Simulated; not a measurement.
**Geometry relaxation, with input and output: AlB₂NH₄**

- system: AlB₂NH₄, SMILES N[B]1[BH][AlH]1
- method: RKS B3LYP-D4/def2-TZVP

Figures and captions count atoms from 1; the log counts them from 0 in places.

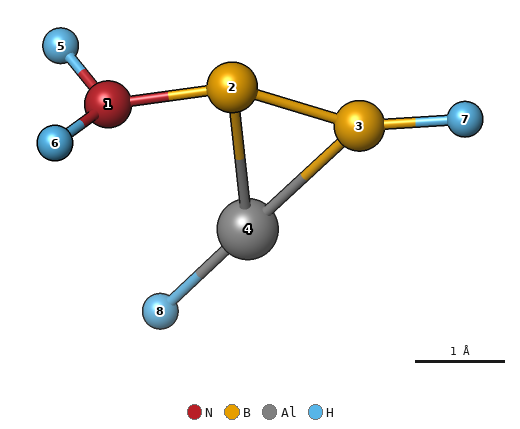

**Figure 1.** The input geometry (ball-and-stick view, seen at a tilt; atoms are numbered from 1 in the order of the input). Sticks mark near contacts. Bond lengths as drawn: Al–B 2.03 to 2.11 Å, Al–H 1.60 Å, B–B 1.53 Å, B–H 1.20 Å, B–N 1.44 Å and H–N 1.03 Å.

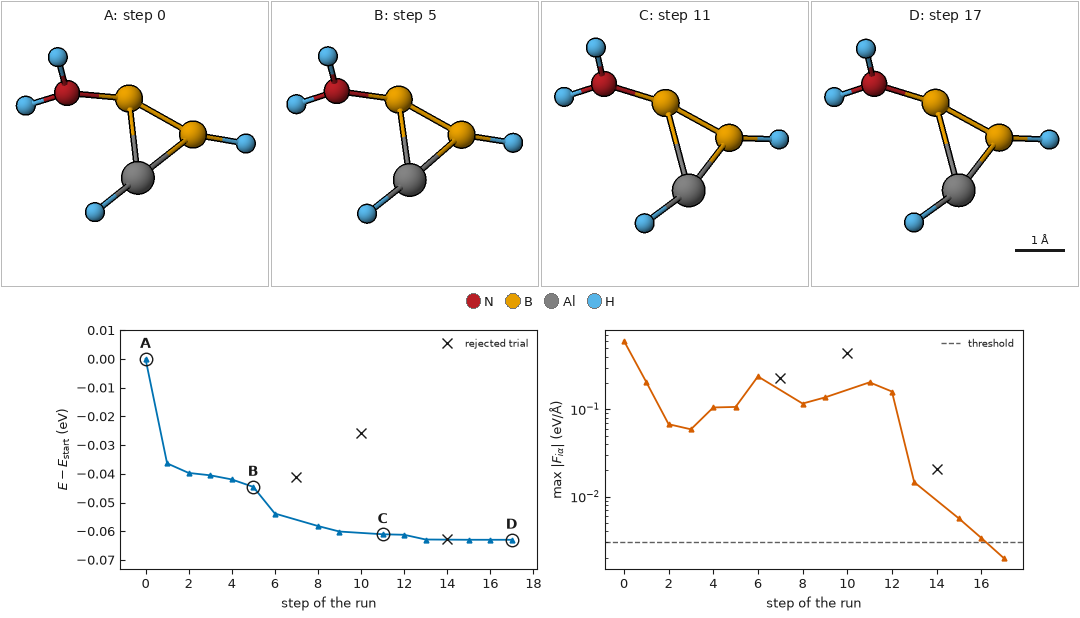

**Figure 2.** Frames of the relaxation (ball-and-stick view, seen at a tilt) above the curves, on which the letters mark them (the first geometry is step 0 here and step 1 in the log).

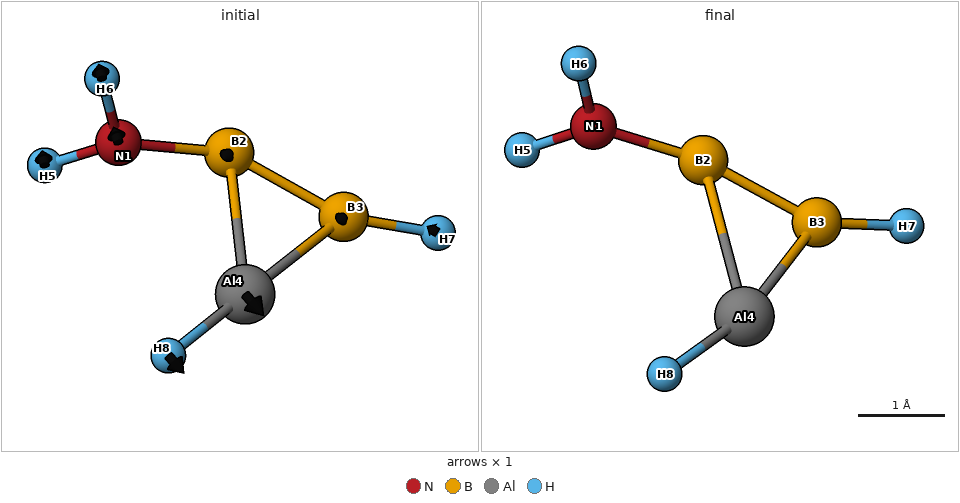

**Figure 3.** Before (left) and after (right) the relaxation, at one scale (ball-and-stick view, seen at a tilt). The black arrows give the displacements, at true length. Al4 moves most after the best rigid fit: 0.36 Å. By element the largest moves are Al 0.36 Å, H 0.29 Å, N 0.23 Å, B 0.16 Å. Among the contacts that change: B2–Al4 2.113 → 2.280 Å, B3–Al4 2.029 → 1.976 Å, N1–B2 1.436 → 1.388 Å, B3–H7 1.203 → 1.179 Å. Among the angles that change: N1–B2–Al4 82.7° → 105.4°, N1–B2–B3 148.1° → 164.1°, B3–Al4–H8 179.6° → 168.0°. The energy falls by 0.063 eV in 17 geometry steps. Largest force component: 0.61 eV/Å at the start, 0.002 eV/Å at the end. The line search rejected the trial steps at points 7, 10, 14 (counted from 0) and went back. (Atoms are counted from 1 in the order of the input.)

These pictures come from the run below.

Input
```yaml
crystal:
  periodic: [false, false, false]
  atoms:
    - { symbol: "N", position_ang: [-0.828877, 0.954016, -0.303551] }
    - { symbol: B, position_ang: [0.575428, 0.677838, -0.184903] }
    - { symbol: B, position_ang: [1.678435, -0.331081, 0.146246] }
    - { symbol: Al, position_ang: [-0.122531, -1.241415, 0.357817] }
    - { symbol: H, position_ang: [-1.274118, 1.051034, -1.223586] }
    - { symbol: H, position_ang: [-1.317419, 1.522881, 0.397922] }
    - { symbol: H, position_ang: [2.826126, -0.667974, 0.277392] }
    - { symbol: H, position_ang: [-1.537055, -1.9653, 0.532662] }
basis:
  gaussian: { orbitals: def2-TZVP }
hamiltonian:
  xc: { name: B3LYP }
  dispersion: d4
output:
  forces: true
relax:
  f_tol: 0.003
  max_steps: 120
```

Launch command:
```bash
dft run input.yaml --threads 1 --pin off --max-ram 2560MiB --backend cpu --events-out ev --progress --plain --runs-dir out
```

Output
```
The last accepted step is kept in [file] (removed where the run ends without a failure and the disk answers)
Engine: dft, aarch64-unknown-linux-gnu
Functional definition: B3LYP
  parameter a0 = 0.2
  parameter ax = 0.72
  parameter ac = 0.81
  exchange = (1 - a0 - ax)*slater_x + ax*b88_x + a0*exact_x
  correlation = (1 - ac)*vwn_rpa_c + ac*lyp_c
928 factors; their error is unknown
mean field evaluation 1: about -9493.6341 eV, gradient 6.7e1 eV
mean field evaluation 2: about -9456.8394 eV, gradient 1.2e2 eV
mean field evaluation 4: about -9504.6475 eV, gradient 1.4e1 eV
mean field evaluation 8: about -9505.3131 eV, gradient 1.1e-1 eV
mean field evaluation 16: about -9505.3201 eV, gradient 2.6e-4 eV
mean field -9505.32007088 eV, -349.3140696675 hartree, gradient 2.5e-5 eV, S^2 0.000000; 0 other end points of the search recorded, 0 dependent functions left out
the calculation of the forces begins
reference -9505.32033072 eV, -349.3140792165 hartree; 17, 17 occupied and 137, 137 virtual orbitals, 928 factors
relax step   1: F+E_penalty+E_count = -9505.55709405 eV  Δ(F+E_penalty+E_count) = +0.000e0 eV  max|allowed force component| = 6.072e-1 eV/Å  Δτ_max = 0.0000 Å  (30 SCF iters, accepted)
these checks for a lower state are left out or cut short: starts, cluster_reference, orbital_swaps, neighbouring_geometries, increment
928 factors; their error is unknown
mean field -9505.35557939 eV, -349.3153745811 hartree, gradient 2.2e-5 eV, S^2 0.000000; 0 other end points of the search recorded, 0 dependent functions left out
[... from here on the field's lines of each further geometry are left out, up to the last ...]
relax step   2: F+E_penalty+E_count = -9505.59345557 eV  Δ(F+E_penalty+E_count) = -3.636e-2 eV  max|allowed force component| = 2.050e-1 eV/Å  Δτ_max = 0.0400 Å  (34 SCF iters, accepted)
relax step   3: F+E_penalty+E_count = -9505.59678999 eV  Δ(F+E_penalty+E_count) = -3.334e-3 eV  max|allowed force component| = 6.744e-2 eV/Å  Δτ_max = 0.0133 Å  (35 SCF iters, accepted)
relax step   4: F+E_penalty+E_count = -9505.59761737 eV  Δ(F+E_penalty+E_count) = -8.274e-4 eV  max|allowed force component| = 5.890e-2 eV/Å  Δτ_max = 0.0123 Å  (34 SCF iters, accepted)
relax step   5: F+E_penalty+E_count = -9505.59905238 eV  Δ(F+E_penalty+E_count) = -1.435e-3 eV  max|allowed force component| = 1.048e-1 eV/Å  Δτ_max = 0.0198 Å  (33 SCF iters, accepted)
relax step   6: F+E_penalty+E_count = -9505.60165517 eV  Δ(F+E_penalty+E_count) = -2.603e-3 eV  max|allowed force component| = 1.063e-1 eV/Å  Δτ_max = 0.0305 Å  (33 SCF iters, accepted)
relax step   7: F+E_penalty+E_count = -9505.61092798 eV  Δ(F+E_penalty+E_count) = -9.273e-3 eV  max|allowed force component| = 2.376e-1 eV/Å  Δτ_max = 0.1954 Å  (39 SCF iters, accepted)
relax step   8: F+E_penalty+E_count = -9505.59831688 eV  Δ(F+E_penalty+E_count) = +1.261e-2 eV  max|allowed force component| = 2.305e-1 eV/Å  Δτ_max = 0.1986 Å  (38 SCF iters, rejected (line search))
relax step   9: F+E_penalty+E_count = -9505.61527947 eV  Δ(F+E_penalty+E_count) = -4.351e-3 eV  max|allowed force component| = 1.162e-1 eV/Å  Δτ_max = 0.0531 Å  (33 SCF iters, accepted)
relax step  10: F+E_penalty+E_count = -9505.61720493 eV  Δ(F+E_penalty+E_count) = -1.925e-3 eV  max|allowed force component| = 1.366e-1 eV/Å  Δτ_max = 0.0976 Å  (32 SCF iters, accepted)
relax step  11: F+E_penalty+E_count = -9505.58292255 eV  Δ(F+E_penalty+E_count) = +3.428e-2 eV  max|allowed force component| = 4.405e-1 eV/Å  Δτ_max = 0.1224 Å  (34 SCF iters, rejected (line search))
relax step  12: F+E_penalty+E_count = -9505.61815488 eV  Δ(F+E_penalty+E_count) = -9.499e-4 eV  max|allowed force component| = 2.034e-1 eV/Å  Δτ_max = 0.0541 Å  (33 SCF iters, accepted)
relax step  13: F+E_penalty+E_count = -9505.61833448 eV  Δ(F+E_penalty+E_count) = -1.796e-4 eV  max|allowed force component| = 1.597e-1 eV/Å  Δτ_max = 0.0261 Å  (34 SCF iters, accepted)
relax step  14: F+E_penalty+E_count = -9505.61998248 eV  Δ(F+E_penalty+E_count) = -1.648e-3 eV  max|allowed force component| = 1.460e-2 eV/Å  Δτ_max = 0.0227 Å  (34 SCF iters, accepted)
relax step  15: F+E_penalty+E_count = -9505.61997093 eV  Δ(F+E_penalty+E_count) = +1.155e-5 eV  max|allowed force component| = 2.048e-2 eV/Å  Δτ_max = 0.0200 Å  (34 SCF iters, rejected (line search))
relax step  16: F+E_penalty+E_count = -9505.62007388 eV  Δ(F+E_penalty+E_count) = -9.140e-5 eV  max|allowed force component| = 5.613e-3 eV/Å  Δτ_max = 0.0098 Å  (34 SCF iters, accepted)
relax step  17: F+E_penalty+E_count = -9505.62007795 eV  Δ(F+E_penalty+E_count) = -4.068e-6 eV  max|allowed force component| = 3.362e-3 eV/Å  Δτ_max = 0.0008 Å  (25 SCF iters, accepted)
the calculation of the forces begins
reference -9505.39072830 eV, -349.3166662796 hartree; 17, 17 occupied and 137, 137 virtual orbitals, 928 factors
relax step  18: F+E_penalty+E_count = -9505.62008041 eV  Δ(F+E_penalty+E_count) = -2.463e-6 eV  max|allowed force component| = 1.983e-3 eV/Å  Δτ_max = 0.0011 Å  (25 SCF iters, accepted)
928 factors; their error is unknown
mean field -9505.39046813 eV, -349.3166567189 hartree, gradient 1.6e-5 eV, S^2 0.000000; 1 other end points of the search recorded, 0 dependent functions left out
the calculation of the forces begins
reference -9505.39072830 eV, -349.3166662796 hartree; 17, 17 occupied and 137, 137 virtual orbitals, 928 factors
Total energy: -9505.62034057 eV, -349.3251043751 hartree
Atom 0 at    -0.793123     1.176870    -0.366670 Å, force    -0.000186     0.000606     0.000659 eV/Å
Atom 1 at     0.444140     0.583769    -0.157298 Å, force    -0.000925     0.000175    -0.001983 eV/Å
Atom 2 at     1.554844    -0.395997     0.159693 Å, force     0.000584    -0.000684     0.000990 eV/Å
Atom 3 at    -0.010391    -1.564293     0.457443 Å, force    -0.000716    -0.000242    -0.000024 eV/Å
Atom 4 at    -1.215118     1.258718    -1.279497 Å, force     0.000133     0.000076     0.000185 eV/Å
Atom 5 at    -1.262093     1.730774     0.334246 Å, force     0.000106    -0.000180     0.000027 eV/Å
Atom 6 at     2.720125    -0.558045     0.240407 Å, force     0.000526     0.000195     0.000143 eV/Å
Atom 7 at    -1.438395    -2.231796     0.611676 Å, force     0.000477     0.000055     0.000004 eV/Å
Dipole moment:    -0.700703     0.102748    -0.050009 e Å
```

Trajectory as extended XYZ (Å, eV, eV/Å), 18 frames, from step=1 to step=18
```
8
Properties=species:S:1:pos:R:3:forces:R:3 step=1 energy=-9505.55709
N    -0.8289    0.9540   -0.3036   -0.1363   0.3599  -0.1028
B     0.5754    0.6778   -0.1849    0.2980  -0.4198   0.1371
B     1.6784   -0.3311    0.1462   -0.2156   0.3217  -0.1071
Al   -0.1225   -1.2414    0.3578   -0.1752  -0.1307   0.0352
H    -1.2741    1.0510   -1.2236    0.2767  -0.0800   0.5608
H    -1.3174    1.5229    0.3979    0.3031  -0.3632  -0.4212
H     2.8261   -0.6680    0.2774   -0.6072   0.2058  -0.0768
H    -1.5371   -1.9653    0.5327    0.2565   0.1062  -0.0253
8
Properties=species:S:1:pos:R:3:forces:R:3 step=2 energy=-9505.59346
N    -0.8156    0.9582   -0.3039   -0.0638   0.1554  -0.0479
B     0.5797    0.6766   -0.1838    0.0084  -0.2050   0.0632
B     1.6588   -0.3270    0.1440   -0.0421   0.0760  -0.0257
Al   -0.1305   -1.2439    0.3585    0.0444   0.0225  -0.0021
H    -1.2586    1.0469   -1.2135    0.0828  -0.0196   0.1571
H    -1.3013    1.5168    0.3917    0.0887  -0.1015  -0.1180
H     2.7887   -0.6545    0.2724   -0.1590   0.0520  -0.0207
H    -1.5211   -1.9731    0.5347    0.0405   0.0203  -0.0058
8
Properties=species:S:1:pos:R:3:forces:R:3 step=3 energy=-9505.59679
N    -0.8137    0.9614   -0.3052    0.0429   0.0527  -0.0099
B     0.5767    0.6702   -0.1806   -0.0674  -0.0470   0.0129
B     1.6527   -0.3275    0.1435   -0.0200   0.0179  -0.0096
Al   -0.1290   -1.2472    0.3606    0.0437  -0.0086   0.0029
H    -1.2516    1.0521   -1.2120   -0.0017  -0.0107  -0.0162
H    -1.2973    1.5166    0.3878   -0.0024   0.0039   0.0159
H     2.7771   -0.6489    0.2691    0.0145  -0.0068   0.0045
H    -1.5148   -1.9768    0.5367   -0.0096  -0.0013  -0.0005
8
Properties=species:S:1:pos:R:3:forces:R:3 step=4 energy=-9505.59762
N    -0.8140    0.9703   -0.3064    0.0513   0.0170  -0.0057
B     0.5717    0.6637   -0.1791   -0.0473   0.0279  -0.0128
B     1.6527   -0.3289    0.1426   -0.0589   0.0147   0.0026
Al   -0.1263   -1.2542    0.3612    0.0480  -0.0457   0.0230
H    -1.2549    1.0539   -1.2123    0.0086  -0.0015  -0.0162
H    -1.2956    1.5286    0.3856    0.0040  -0.0073   0.0170
H     2.7776   -0.6482    0.2713    0.0109  -0.0076  -0.0052
H    -1.5112   -1.9852    0.5370   -0.0165   0.0026  -0.0027
8
Properties=species:S:1:pos:R:3:forces:R:3 step=5 energy=-9505.59905
N    -0.8133    0.9847   -0.3125    0.0345   0.0032   0.0223
B     0.5625    0.6563   -0.1741   -0.0402   0.1048  -0.0389
B     1.6493   -0.3301    0.1418   -0.0415  -0.0260   0.0071
Al   -0.1182   -1.2703    0.3694    0.0381  -0.0858   0.0215
H    -1.2498    1.0714   -1.2202    0.0093  -0.0086  -0.0047
H    -1.2995    1.5332    0.3839    0.0114  -0.0018  -0.0044
H     2.7752   -0.6478    0.2680    0.0057   0.0037   0.0011
H    -1.5062   -1.9975    0.5438   -0.0173   0.0105  -0.0038
8
Properties=species:S:1:pos:R:3:forces:R:3 step=6 energy=-9505.60166
N    -0.8133    1.0002   -0.3166    0.1063  -0.0170   0.0176
B     0.5543    0.6519   -0.1747   -0.1043   0.0738  -0.0272
B     1.6435   -0.3324    0.1432    0.0026  -0.0408   0.0125
Al   -0.1048   -1.2967    0.3769    0.0216  -0.0566   0.0148
H    -1.2506    1.0817   -1.2234   -0.0054  -0.0014  -0.0232
H    -1.2976    1.5471    0.3812   -0.0065   0.0136   0.0139
H     2.7720   -0.6446    0.2678   -0.0055   0.0186  -0.0052
H    -1.5035   -2.0072    0.5457   -0.0089   0.0098  -0.0031
8
Properties=species:S:1:pos:R:3:forces:R:3 step=7 energy=-9505.61093
N    -0.8060    1.1066   -0.3461    0.2376  -0.1354   0.0121
B     0.4879    0.6078   -0.1667   -0.1140   0.0983  -0.0204
B     1.6083   -0.3499    0.1497    0.0486  -0.1813   0.0556
Al   -0.0236   -1.4670    0.4276   -0.0855   0.0262  -0.0076
H    -1.2468    1.1552   -1.2512   -0.0503   0.0487  -0.0190
H    -1.2876    1.6343    0.3642   -0.0578   0.0560   0.0083
H     2.7552   -0.6133    0.2597   -0.0776   0.0919  -0.0332
H    -1.4874   -2.0738    0.5627    0.0990  -0.0043   0.0044
8
Properties=species:S:1:pos:R:3:forces:R:3 step=8 energy=-9505.59832 accepted=F
N    -0.8154    0.9771   -0.3062   -0.0398   0.1528  -0.1199
B     0.5587    0.6594   -0.1860    0.1022  -0.2305   0.0989
B     1.6439   -0.3341    0.1469   -0.0289   0.0681  -0.0139
Al   -0.1077   -1.2961    0.3712    0.0109   0.0365   0.0033
H    -1.2534    1.0645   -1.2137   -0.0204  -0.0137   0.0147
H    -1.2848    1.5483    0.3831   -0.0272  -0.0234   0.0353
H     2.7776   -0.6313    0.2701   -0.0309   0.0060  -0.0179
H    -1.5189   -1.9880    0.5347    0.0341   0.0042  -0.0005
8
Properties=species:S:1:pos:R:3:forces:R:3 step=9 energy=-9505.61528
N    -0.8048    1.1177   -0.3497    0.1046  -0.0499  -0.0018
B     0.4818    0.6062   -0.1651   -0.0563   0.0567  -0.0115
B     1.5977   -0.3594    0.1512    0.0272  -0.1162   0.0353
Al   -0.0294   -1.4753    0.4310   -0.0333  -0.0039  -0.0003
H    -1.2393    1.1826   -1.2583   -0.0095   0.0184   0.0169
H    -1.2830    1.6571    0.3561   -0.0128   0.0118  -0.0128
H     2.7485   -0.6069    0.2567   -0.0757   0.0700  -0.0244
H    -1.4715   -2.1220    0.5781    0.0559   0.0131  -0.0014
8
Properties=species:S:1:pos:R:3:forces:R:3 step=10 energy=-9505.61721
N    -0.7966    1.1773   -0.3659    0.0715  -0.0799  -0.0246
B     0.4440    0.5851   -0.1628    0.0099   0.0281   0.0192
B     1.5645   -0.3836    0.1576    0.0737  -0.0702   0.0243
Al    0.0027   -1.5637    0.4572   -0.0930   0.0211  -0.0103
H    -1.2287    1.2438   -1.2757    0.0014   0.0190   0.0283
H    -1.2699    1.7214    0.3395    0.0039   0.0060  -0.0084
H     2.7298   -0.5784    0.2492   -0.1366   0.0758  -0.0323
H    -1.4459   -2.2020    0.6008    0.0691   0.0001   0.0038
8
Properties=species:S:1:pos:R:3:forces:R:3 step=11 energy=-9505.58292 accepted=F
N    -0.7688    1.1929   -0.3713   -0.4009   0.3809  -0.0199
B     0.4649    0.6253   -0.1460   -0.3427  -0.3004  -0.0010
B     1.5139   -0.3968    0.1803    0.2525  -0.2153   0.0189
Al   -0.0278   -1.5898    0.4674    0.1013   0.1702  -0.0457
H    -1.1789    1.2733   -1.2892   -0.0158   0.0083  -0.0186
H    -1.2477    1.7471    0.3227   -0.0240   0.0508  -0.0249
H     2.6691   -0.5344    0.2012    0.4405  -0.1280   0.1022
H    -1.4247   -2.3176    0.6350   -0.0110   0.0336  -0.0110
8
Properties=species:S:1:pos:R:3:forces:R:3 step=12 energy=-9505.61816
N    -0.7995    1.1751   -0.3645    0.1554  -0.0226   0.0405
B     0.4407    0.5768   -0.1527   -0.2034   0.1504  -0.0664
B     1.5493   -0.4023    0.1648    0.0446   0.0479  -0.0044
Al   -0.0095   -1.5675    0.4547   -0.0799  -0.0861   0.0360
H    -1.2155    1.2640   -1.2797    0.0134  -0.0201   0.0030
H    -1.2512    1.7576    0.3261    0.0149  -0.0544  -0.0051
H     2.7149   -0.5518    0.2379    0.0495  -0.0235   0.0022
H    -1.4292   -2.2518    0.6132    0.0055   0.0083  -0.0058
8
Properties=species:S:1:pos:R:3:forces:R:3 step=13 energy=-9505.61833
N    -0.7878    1.1886   -0.3720   -0.0861   0.0518   0.0612
B     0.4387    0.5803   -0.1552    0.0169  -0.0148   0.0036
B     1.5499   -0.4000    0.1602   -0.1085  -0.0724   0.0035
Al   -0.0169   -1.5805    0.4685    0.1597   0.0897  -0.0401
H    -1.2017    1.2817   -1.2874   -0.0034  -0.0100   0.0025
H    -1.2629    1.7352    0.3328    0.0401  -0.0253  -0.0591
H     2.7183   -0.5435    0.2310   -0.0035  -0.0266   0.0250
H    -1.4376   -2.2618    0.6222   -0.0153   0.0075   0.0034
8
Properties=species:S:1:pos:R:3:forces:R:3 step=14 energy=-9505.61998
N    -0.7926    1.1818   -0.3679    0.0146  -0.0057   0.0048
B     0.4414    0.5827   -0.1574   -0.0112  -0.0084  -0.0035
B     1.5515   -0.4000    0.1561    0.0041   0.0128   0.0118
Al   -0.0090   -1.5719    0.4586    0.0108   0.0115   0.0008
H    -1.2146    1.2643   -1.2805    0.0011   0.0037  -0.0067
H    -1.2593    1.7378    0.3327   -0.0031  -0.0035   0.0028
H     2.7177   -0.5539    0.2434   -0.0055  -0.0049  -0.0097
H    -1.4351   -2.2409    0.6150   -0.0107  -0.0055  -0.0003
8
Properties=species:S:1:pos:R:3:forces:R:3 step=15 energy=-9505.61997 accepted=F
N    -0.7952    1.1709   -0.3661    0.0205   0.0004   0.0108
B     0.4463    0.5847   -0.1568   -0.0013   0.0059  -0.0053
B     1.5579   -0.3951    0.1572    0.0024   0.0095  -0.0055
Al   -0.0119   -1.5565    0.4574   -0.0100  -0.0156  -0.0028
H    -1.2123    1.2606   -1.2805   -0.0043  -0.0087  -0.0012
H    -1.2674    1.7200    0.3364   -0.0003   0.0036  -0.0014
H     2.7225   -0.5615    0.2406   -0.0058   0.0052   0.0038
H    -1.4400   -2.2231    0.6118   -0.0012  -0.0002   0.0015
8
Properties=species:S:1:pos:R:3:forces:R:3 step=16 energy=-9505.62007
N    -0.7931    1.1769   -0.3668    0.0009   0.0011   0.0056
B     0.4443    0.5841   -0.1571    0.0016  -0.0045  -0.0029
B     1.5550   -0.3965    0.1582   -0.0023   0.0019   0.0032
Al   -0.0109   -1.5640    0.4575    0.0055   0.0023  -0.0007
H    -1.2145    1.2596   -1.2798   -0.0005   0.0006  -0.0012
H    -1.2627    1.7298    0.3345    0.0000  -0.0008  -0.0023
H     2.7203   -0.5578    0.2411   -0.0033  -0.0004  -0.0014
H    -1.4384   -2.2320    0.6124   -0.0018  -0.0002  -0.0002
8
Properties=species:S:1:pos:R:3:forces:R:3 step=17 energy=-9505.62008
N    -0.7932    1.1766   -0.3667    0.0008   0.0011   0.0034
B     0.4443    0.5840   -0.1571    0.0002  -0.0022  -0.0027
B     1.5551   -0.3962    0.1588   -0.0002   0.0006   0.0021
Al   -0.0107   -1.5638    0.4574    0.0016   0.0005  -0.0004
H    -1.2147    1.2591   -1.2797   -0.0003   0.0001  -0.0006
H    -1.2626    1.7298    0.3345   -0.0001  -0.0003  -0.0011
H     2.7203   -0.5581    0.2408   -0.0016   0.0002  -0.0006
H    -1.4385   -2.2314    0.6120   -0.0004   0.0000  -0.0001
8
Properties=species:S:1:pos:R:3:forces:R:3 step=18 energy=-9505.62008
N    -0.7931    1.1769   -0.3667   -0.0002   0.0006   0.0007
B     0.4441    0.5838   -0.1573   -0.0009   0.0002  -0.0020
B     1.5548   -0.3960    0.1597    0.0006  -0.0007   0.0010
Al   -0.0104   -1.5643    0.4574   -0.0007  -0.0002   0.0000
H    -1.2151    1.2587   -1.2795    0.0001   0.0001   0.0002
H    -1.2621    1.7308    0.3342    0.0001  -0.0002   0.0000
H     2.7201   -0.5580    0.2404    0.0005   0.0002   0.0001
H    -1.4384   -2.2318    0.6117    0.0005   0.0001   0.0000
```

Results in brief

- outcome: converged
- total energy: −9505.6203 eV
- mean-field energy: −9505.3907 eV
- largest force (length of the vector) at the end: 0.002 eV/Å
- hardware: 1 thread of Arm Neoverse V1, 24 GiB of memory available, shared host
- wall time: 1.7 min
- peak memory: 0.27 GiB
